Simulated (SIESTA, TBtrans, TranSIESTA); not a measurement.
## Transport through 3 layers of Ca in Pb(111), on the host's in-plane sites (relaxed at zero bias, lead layers held)

How does 3 layers of Ca in Pb(111), on the host's in-plane sites (relaxed at zero bias, lead layers held) carry current as the voltage rises? The current runs along the third cell vector; the first and last atoms are layers of the leads.

Method: LDA, numerical atomic orbitals (DZP), PseudoDojo norm-conserving files converted to PSML; Green functions with half-infinite leads, in the first sound run; inputs show where later runs differ, in SIESTA 5.4.2, TranSIESTA 5.4.2 and TBtrans 5.4.2.

## Step 1: The starting structure

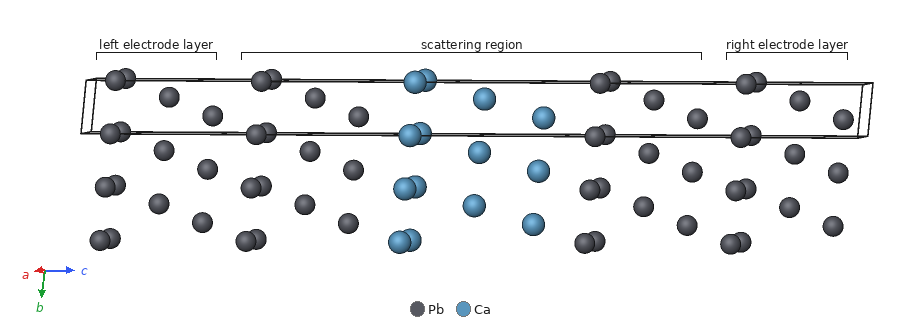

Start, viewed from the side, with the c axis across the page; lead dark grey, calcium blue. 1×3×1 cells are drawn. Some periodic images of atoms are drawn too.

The cell holds 15 atoms: 12 Pb and 3 Ca. Its edges and angles: a = 3.557 Å, b = 3.557 Å, c = 46.363 Å, α = 90.0°, β = 90.0°, γ = 60.0°. Regions: left electrode layer, 3 atoms (3 Pb); scattering region, 9 atoms (6 Pb and 3 Ca); right electrode layer, 3 atoms (3 Pb). The structure's axis is c.

## Step 2: Relaxation with the leads held

The cell was put together by a script, and a conductance hangs on how the channel binds, so the channel relaxes first, in a cell of fixed length. The input lists the atoms that are held; the electrode layers are among them, since they must match the electrode run.

The input, RELAX.fdf:

```
SystemLabel RELAX
NumberOfAtoms 15
NumberOfSpecies 2
%block ChemicalSpeciesLabel
  1 82 Pb
  2 20 Ca
%endblock ChemicalSpeciesLabel
LatticeConstant 1.0 Ang
%block LatticeVectors
  3.556747 0.000000 0.000000
  1.778374 3.080233 0.000000
  0.000000 0.000000 46.363278
%endblock LatticeVectors
AtomicCoordinatesFormat Ang
%block AtomicCoordinatesAndAtomicSpecies
  0.000000 0.000000 1.452036 1
  1.778374 1.026744 4.356108 1
  3.556747 2.053489 7.260180 1
  0.000000 0.000000 10.164251 1
  1.778374 1.026744 13.068323 1
  3.556747 2.053489 15.972395 1
  0.000000 0.000000 19.343500 2
  1.778374 1.026744 23.181639 2
  3.556747 2.053489 27.019777 2
  0.000000 0.000000 30.390882 1
  1.778374 1.026744 33.294954 1
  3.556747 2.053489 36.199026 1
  0.000000 0.000000 39.103098 1
  1.778374 1.026744 42.007170 1
  3.556747 2.053489 44.911242 1
%endblock AtomicCoordinatesAndAtomicSpecies
XC.Functional LDA
XC.Authors PW92
PAO.BasisSize DZP
PAO.EnergyShift 0.01 Ry
PAO.SplitNorm 0.15
Mesh.Cutoff 300 Ry
ElectronicTemperature 800 K
Spin non-polarized
MaxSCFIterations 100
SCF.MustConverge false
SCF.DM.Tolerance 0.0002
SCF.H.Tolerance 0.002 eV
SCF.Mixer.Method Pulay
SCF.Mixer.Weight 0.05
SCF.Mixer.History 10
WriteMullikenPop 1
%block kgrid.MonkhorstPack
  8 0 0 0.0
  0 8 0 0.0
  0 0 2 0.0
%endblock kgrid.MonkhorstPack
Diag.ParallelOverK true
MD.TypeOfRun Broyden
MD.Steps 40
MD.MaxForceTol 0.05 eV/Ang
MD.MaxDispl 0.15 Ang
Geometry.Must.Converge false
WriteForces true
WriteMDXmol true
%block Geometry.Constraints
  atom [1 -- 3]
  atom [13 -- 15]
%endblock Geometry.Constraints
```

Command:

```sh
$ OMP_NUM_THREADS=1 mpirun -n 4 siesta RELAX.fdf > relax.out
```

Output:

```text
[set-up: chosen lines alone; mixer, timer, moment and ruler lines and repeats of a warning are left out throughout]
                           *  WELCOME TO SIESTA  *
reinit: Reading from file RELAX.fdf
reinit: System Label: RELAX
Semicore shell(s) with 10 electrons included in the valence for Pb
Semicore shell(s) with  8 electrons included in the valence for Ca
%block PAO.Basis                 # Define Basis set
# WARNING: This information might be incomplete!
Pb                    4                    # Species label, number of l-shells
 n=6   0   2                         # n, l, Nzeta
   5.447      3.933
   1.000      1.000
 n=6   1   2                         # n, l, Nzeta
   7.550      5.596
   1.000      1.000
 n=5   2   1                         # n, l, Nzeta
   3.677
   1.000
 n=6   2   1                         # n, l, Nzeta
   7.550
   1.000
Ca                    4                    # Species label, number of l-shells
 n=3   0   1                         # n, l, Nzeta
   3.202
   1.000
 n=4   0   2                         # n, l, Nzeta
   8.345      6.342
   1.000      1.000
 n=3   1   1                         # n, l, Nzeta
   3.640
   1.000
 n=4   1   1                         # n, l, Nzeta
   8.345
   1.000
%endblock PAO.Basis
siesta: System type = bulk
initatomlists: Number of atoms, orbitals, and projectors:     15   243   270
redata: Spin configuration                          = none
redata: Mesh Cutoff                                 =   300.0000 Ry
redata: Max. number of SCF Iter                     =      100
Total number of electrons:   198.000000
siesta: k-grid: Number of k-points = 77
  [ 1 -- 3 ]
  [ 13 -- 15 ]
                        Begin Broyden opt. move =      0
Attempting to read DM from file... Failed...
InitMesh: MESH = 36 x 36 x 486 = 629856
InitMesh: Mesh cutoff (required, used) =   300.000   303.687 Ry
[...]
iscf     Eharris(eV)        E_KS(eV)     FreeEng(eV)     dDmax    Ef(eV) dHmax(eV)
   scf:    1   -26069.276639   -26076.611259   -26076.726194  0.944289 -3.180618 27.381052
   scf:    2   -25326.565723   -25851.985147   -25852.111828  0.940798 -3.230884136.962501
   scf:    3   -26103.976727   -26081.772468   -26081.888596  0.803287 -3.208140  8.823442
   scf:    4   -26083.193473   -26082.872614   -26082.990536  0.057008 -3.208685  3.647195
   scf:    5   -26083.522798   -26083.206841   -26083.324876  0.023547 -3.227190  3.813831
   scf:    6   -26085.196827   -26084.370762   -26084.490005  0.122945 -3.316640  3.128150
   scf:    7   -26084.110901   -26084.479329   -26084.599165  0.048597 -3.385663  4.182988
   scf:    8   -26084.654995   -26084.576765   -26084.696607  0.006381 -3.385738  2.886910
   scf:    9   -26083.195585   -26084.305926   -26084.424855  0.039857 -3.384405  6.602854
   scf:   10   -26084.660775   -26084.684409   -26084.803275  0.019576 -3.390702  0.228559
   scf:   11   -26084.397801   -26084.594571   -26084.713375  0.018580 -3.393739  2.861359
   scf:   12   -26084.683439   -26084.685302   -26084.804051  0.016085 -3.392342  0.200700
[... 399 or more further cycles, with the geometry moves between them ...]
   scf:    5   -26084.424831   -26084.685533   -26084.802364  0.025431 -3.397196  1.596796
   scf:    6   -26084.247368   -26084.599450   -26084.715518  0.013781 -3.399023  3.697764
   scf:    7   -26084.556560   -26084.716884   -26084.832967  0.011065 -3.397042  1.503089
   scf:    8   -26084.745611   -26084.740419   -26084.856506  0.002824 -3.397471  0.190422
   scf:    9   -26084.737029   -26084.740092   -26084.856130  0.002509 -3.397517  0.306159
   scf:   10   -26084.739705   -26084.739960   -26084.855937  0.000896 -3.397444  0.384653
mix: Pulay -- inversion failed, > SVD [rank/size] 4 / 9
   scf:   11   -26084.741220   -26084.741296   -26084.857280  0.001029 -3.397297  0.033349
   scf:   12   -26084.741358   -26084.741344   -26084.857303  0.000888 -3.397206  0.042604
   scf:   13   -26084.741372   -26084.741367   -26084.857327  0.000331 -3.397171  0.009116
   scf:   14   -26084.741365   -26084.741368   -26084.857332  0.000335 -3.397125  0.013195
   scf:   15   -26084.741367   -26084.741368   -26084.857334  0.000063 -3.397117  0.004586
   scf:   16   -26084.741368   -26084.741368   -26084.857334  0.000027 -3.397125  0.001305
SCF Convergence by DM+H criterion
max |DM_out - DM_in|         :     0.0000268424
max |H_out - H_in|      (eV) :     0.0013046251
SCF cycle converged after 16 iterations
[...]
siesta: E_KS(eV) =           -26084.7414
[...]
Max    0.026296    constrained
[...]
outcoor: Relaxed atomic coordinates (Ang):
[...]
siesta: Final energy (eV):
siesta:  Band Struct. =   -3683.180705
siesta:       Kinetic =   12228.058731
siesta:       Hartree =   15994.389992
siesta:         Edftu =       0.000000
siesta:       Eso     =       0.000000
siesta:    Ext. field =       0.000000
siesta:         Exch. =   -6403.888556
siesta:         Corr. =    -614.296588
siesta:     Bulk bias =       0.000000
siesta:   Exch.-corr. =   -7018.185144
siesta:  Ion-electron =  -43650.748309
siesta:       Ion-ion =   -3638.256638
siesta:       Ekinion =       0.000000
siesta: D3 dispersion =       0.000000
siesta:         Total =  -26084.741368
siesta:         Fermi =      -3.397125
siesta: Atomic forces (eV/Ang):
siesta:      1   -0.000000    0.000000    0.005923
siesta:      2   -0.000000    0.000001    0.001166
siesta:      3    0.000000   -0.000001    0.075849
siesta:      4    0.000001   -0.000003    0.004076
siesta:      5   -0.000003    0.000025    0.026296
siesta:      6   -0.000000   -0.000002   -0.016273
siesta:      7    0.000000    0.000000    0.015872
siesta:      8    0.000000   -0.000000   -0.000044
siesta:      9    0.000000    0.000001   -0.016056
siesta:     10    0.000000   -0.000001    0.016030
siesta:     11    0.000001   -0.000001   -0.024256
siesta:     12   -0.000002    0.000001   -0.005278
siesta:     13    0.000001   -0.000000   -0.075855
siesta:     14   -0.000000    0.000001   -0.001219
siesta:     15    0.000000   -0.000000   -0.005881
siesta: ----------------------------------------
siesta:    Tot   -0.000001    0.000020    0.000350
[...]
WARNING: BASIS_ENTHALPY and BASIS_HARRIS_ENTHALPY files are deprecated. They will be removed in future releases.
[...]
Mulliken Atomic Populations:
Atom #   charge [q] valence [e]  Species
     1    -0.000578   14.000578  Pb
     2    -0.001968   14.001968  Pb
     3     0.002002   13.997998  Pb
     4    -0.003747   14.003747  Pb
     5    -0.026325   14.026325  Pb
     6    -0.038569   14.038569  Pb
     7     0.077876    9.922124  Ca
     8    -0.017387   10.017387  Ca
     9     0.077954    9.922046  Ca
    10    -0.038636   14.038636  Pb
    11    -0.026348   14.026348  Pb
    12    -0.003708   14.003708  Pb
    13     0.001974   13.998026  Pb
    14    -0.001968   14.001968  Pb
    15    -0.000572   14.000572  Pb
--------------------
 Total    -0.000000
[...]
Job completed
Job completed
```

Wall time 18 min (4 MPI ranks of Arm Neoverse V1, shared host); peak memory 1.1 GiB.

Relaxation path:

```
step  energy less that of the first step (eV)
   1                                   0.0000
   2                                  -0.0023
   3                                  -0.0451
   4                                  -0.0475
   5                                  -0.0025
   6                                  -0.0464
   7                                  -0.0414
   8                                   0.1249
   9                                   0.0453
  10                                   0.0360
  11                                   0.0034
  12                                  -0.0028
  13                                  -0.0339
  14                                  -0.0042
  15                                  -0.0244
  16                                  -0.0391
  17                                  -0.0175
  18                                  -0.0451
  19                                  -0.0346
  20                                  -0.0491
```

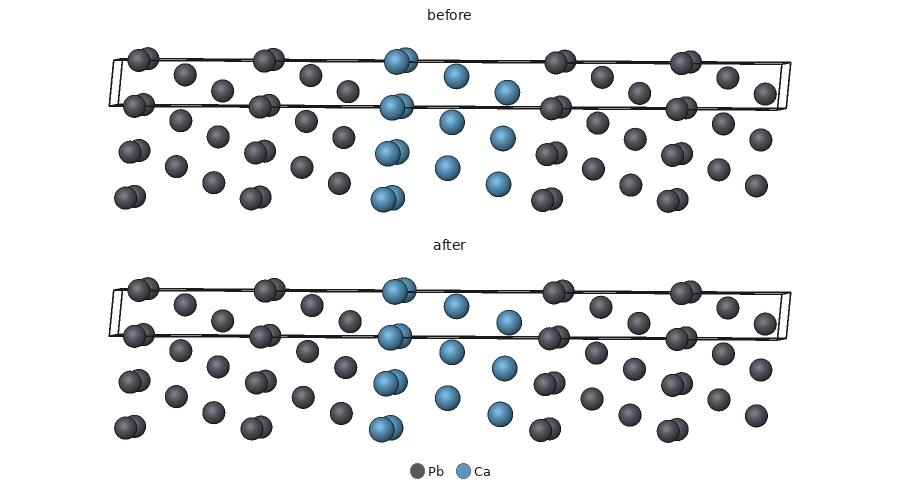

Before and after, at one scale.

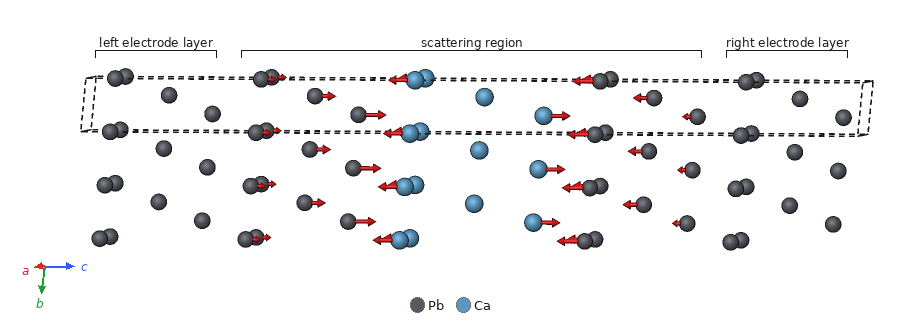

Displacements in the relaxation, exaggerated; the longest in the cell stands for 0.14 Å. 1×3×1 cells are drawn. Some periodic images of atoms are drawn too.

The atoms that moved most (Å):

```
atom     dx     dy      dz  length
Pb10  0.000  0.000  -0.136   0.136
 Pb6  0.000  0.000   0.135   0.135
 Ca7  0.000  0.000  -0.124   0.124
 Ca9  0.000  0.000   0.124   0.124
Pb11  0.000  0.000  -0.093   0.093
 Pb5  0.000  0.000   0.092   0.092
 Pb4  0.000  0.000   0.056   0.056
Pb12  0.000  0.000  -0.055   0.055
```

Final coordinates:

```xyz
15
Lattice="3.5567 0.0000 0.0000 1.7784 3.0802 0.0000 0.0000 0.0000 46.3633" Properties=species:S:1:pos:R:3 pbc="T T T"
Pb    0.0000    0.0000    1.4520
Pb    1.7784    1.0267    4.3561
Pb    3.5567    2.0535    7.2602
Pb    0.0000    0.0000   10.2198
Pb    1.7784    1.0267   13.1607
Pb    3.5567    2.0535   16.1078
Ca    0.0000    0.0000   19.2192
Ca    1.7784    1.0267   23.1816
Ca    3.5567    2.0535   27.1440
Pb    0.0000    0.0000   30.2552
Pb    1.7784    1.0267   33.2016
Pb    3.5568    2.0535   36.1437
Pb    0.0000    0.0000   39.1031
Pb    1.7784    1.0267   42.0072
Pb    3.5567    2.0535   44.9112
```

Numbers from this step:

- free energy: -26084.8573 eV
- Fermi energy: -3.397 eV
- orbitals: 243
- largest force component on a free atom: 0.02630 eV/Å
- geometry steps: 21

The path lists 20 of the run's 21 geometries; the energy of the last one is missing from the table. From the first geometry to the last the energy changes by -0.0556 eV.

## Step 3: One principal layer of the lead

This step: LDA, numerical atomic orbitals (DZP), PseudoDojo norm-conserving files converted to PSML; periodic bulk run (SIESTA 5.4.2).

System of this step: principal layer of the lead. The cell holds 3 atoms: 3 Pb. Cell: a = 3.557 Å, b = 3.557 Å, c = 8.712 Å, α = 90.0°, β = 90.0°, γ = 60.0°. The structure's axis is c.

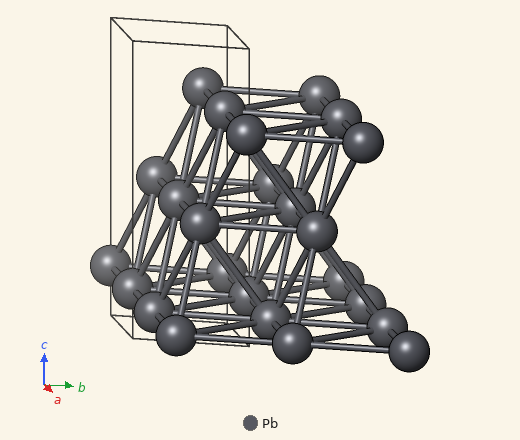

The cell of this step (lead dark grey). 3×2×1 cells are drawn. Some periodic images of atoms are drawn too.

The half-infinite leads enter through self-energies, which come from the Hamiltonian of one bulk principal layer. This run also gives the lead's Fermi level, to which the junction is matched.

The input, ELEC.fdf:

```
SystemLabel ELEC
NumberOfAtoms 3
NumberOfSpecies 2
%block ChemicalSpeciesLabel
  1 82 Pb
  2 20 Ca
%endblock ChemicalSpeciesLabel
LatticeConstant 1.0 Ang
%block LatticeVectors
  3.556747 0.000000 0.000000
  1.778374 3.080233 0.000000
  0.000000 0.000000 8.712216
%endblock LatticeVectors
AtomicCoordinatesFormat Ang
%block AtomicCoordinatesAndAtomicSpecies
  0.000000 0.000000 1.452036 1
  1.778374 1.026744 4.356108 1
  3.556747 2.053489 7.260180 1
%endblock AtomicCoordinatesAndAtomicSpecies
XC.Functional LDA
XC.Authors PW92
PAO.BasisSize DZP
PAO.EnergyShift 0.01 Ry
PAO.SplitNorm 0.15
Mesh.Cutoff 300 Ry
ElectronicTemperature 300 K
Spin non-polarized
MaxSCFIterations 200
SCF.MustConverge true
SCF.DM.Tolerance 0.0001
SCF.H.Tolerance 0.001 eV
SCF.Mixer.Method Pulay
SCF.Mixer.Weight 0.05
SCF.Mixer.History 10
WriteMullikenPop 1
%block kgrid.MonkhorstPack
  8 0 0 0.0
  0 8 0 0.0
  0 0 12 0.0
%endblock kgrid.MonkhorstPack
Diag.ParallelOverK true
TS.HS.Save true
TS.DE.Save true
```

Command:

```sh
$ OMP_NUM_THREADS=1 mpirun -n 4 siesta ELEC.fdf > main.lead.out
```

Output:

```text
[set-up: chosen lines alone; mixer, timer, moment and ruler lines and repeats of a warning are left out throughout]
                           *  WELCOME TO SIESTA  *
reinit: Reading from file ELEC.fdf
reinit: System Label: ELEC
Semicore shell(s) with 10 electrons included in the valence for Pb
Semicore shell(s) with  8 electrons included in the valence for Ca
%block PAO.Basis                 # Define Basis set
# WARNING: This information might be incomplete!
Pb                    4                    # Species label, number of l-shells
 n=6   0   2                         # n, l, Nzeta
   5.447      3.933
   1.000      1.000
 n=6   1   2                         # n, l, Nzeta
   7.550      5.596
   1.000      1.000
 n=5   2   1                         # n, l, Nzeta
   3.677
   1.000
 n=6   2   1                         # n, l, Nzeta
   7.550
   1.000
Ca                    4                    # Species label, number of l-shells
 n=3   0   1                         # n, l, Nzeta
   3.202
   1.000
 n=4   0   2                         # n, l, Nzeta
   8.345      6.342
   1.000      1.000
 n=3   1   1                         # n, l, Nzeta
   3.640
   1.000
 n=4   1   1                         # n, l, Nzeta
   8.345
   1.000
%endblock PAO.Basis
siesta: System type = bulk
initatomlists: Number of atoms, orbitals, and projectors:      3    54    54
redata: Spin configuration                          = none
redata: Mesh Cutoff                                 =   300.0000 Ry
redata: Max. number of SCF Iter                     =      200
Total number of electrons:    42.000000
siesta: k-grid: Number of k-points = 424
Attempting to read DM from file... Failed...
InitMesh: MESH = 36 x 36 x 96 = 124416
InitMesh: Mesh cutoff (required, used) =   300.000   335.573 Ry
[...]
iscf     Eharris(eV)        E_KS(eV)     FreeEng(eV)     dDmax    Ef(eV) dHmax(eV)
   scf:    1    -5735.895183    -5732.700699    -5732.704238  0.546598 -3.262155  2.819868
   scf:    2    -5732.846124    -5732.773833    -5732.777424  0.012439 -3.277548  2.616553
   scf:    3    -5733.523398    -5733.208851    -5733.213592  0.134021 -3.481961  0.057409
   scf:    4    -5733.208141    -5733.208627    -5733.213422  0.005729 -3.492745  0.072693
   scf:    5    -5733.209200    -5733.208936    -5733.213726  0.002472 -3.490481  0.021991
   scf:    6    -5733.208986    -5733.208962    -5733.213749  0.000509 -3.489797  0.011503
   scf:    7    -5733.208992    -5733.208978    -5733.213757  0.000492 -3.489266  0.000976
mix: Pulay -- inversion failed, > SVD [rank/size] 3 / 6
   scf:    8    -5733.208977    -5733.208978    -5733.213757  0.000052 -3.489184  0.000118
SCF Convergence by DM+H criterion
max |DM_out - DM_in|         :     0.0000515460
max |H_out - H_in|      (eV) :     0.0001177244
SCF cycle converged after 8 iterations
[...]
siesta: E_KS(eV) =            -5733.2090
[...]
Max    0.000000    constrained
[...]
siesta: Final energy (eV):
siesta:  Band Struct. =    -720.767859
siesta:       Kinetic =    2792.417782
siesta:       Hartree =    1052.450877
siesta:         Edftu =       0.000000
siesta:       Eso     =       0.000000
siesta:    Ext. field =       0.000000
siesta:         Exch. =   -1469.565911
siesta:         Corr. =    -138.830699
siesta:     Bulk bias =       0.000000
siesta:   Exch.-corr. =   -1608.396610
siesta:  Ion-electron =   -4694.259167
siesta:       Ion-ion =   -3275.421859
siesta:       Ekinion =       0.000000
siesta: D3 dispersion =       0.000000
siesta:         Total =   -5733.208978
siesta:         Fermi =      -3.489184
[...]
WARNING: BASIS_ENTHALPY and BASIS_HARRIS_ENTHALPY files are deprecated. They will be removed in future releases.
[...]
Mulliken Atomic Populations:
Atom #   charge [q] valence [e]  Species
     1     0.000000   14.000000  Pb
     2    -0.000000   14.000000  Pb
     3    -0.000000   14.000000  Pb
--------------------
 Total    -0.000000
[...]
Job completed
Job completed
```

Elapsed: 7.1 s, on 4 MPI ranks; peak memory 0.72 GiB.

This step gave:

| Property | Result |
| --- | --- |
| free energy | -5733.2138 eV |
| Fermi energy | -3.489 eV |
| orbitals | 54 |
| largest coupling past the next principal layer | 0 eV |

SIESTA lists orbital radii in bohr. The longest on the lead's atoms, 7.55 bohr, is 4.00 Å, so two such orbitals overlap up to 7.99 Å; the nearest atoms of layers two apart are 11.80 Å apart. The projectors of the pseudopotentials let the Hamiltonian reach a little farther than the overlap.

A principal layer may touch only the next one. The stored Hamiltonian has no element past the next layer.

(Continued in part 2 of 6.)

[Logs are printed without paths, hosts, clocks, repeated set-up lines and the standing remarks that a program may print on its own settings, such as how far it seeks lower states.]

[Hosts, paths, dates, database ids (printed as entryN), source tags and the programs' standing remarks are cut or masked in the printed files.]

[The hand estimate by Mott's formula is printed only where it lies within 25 % of the full integral.]
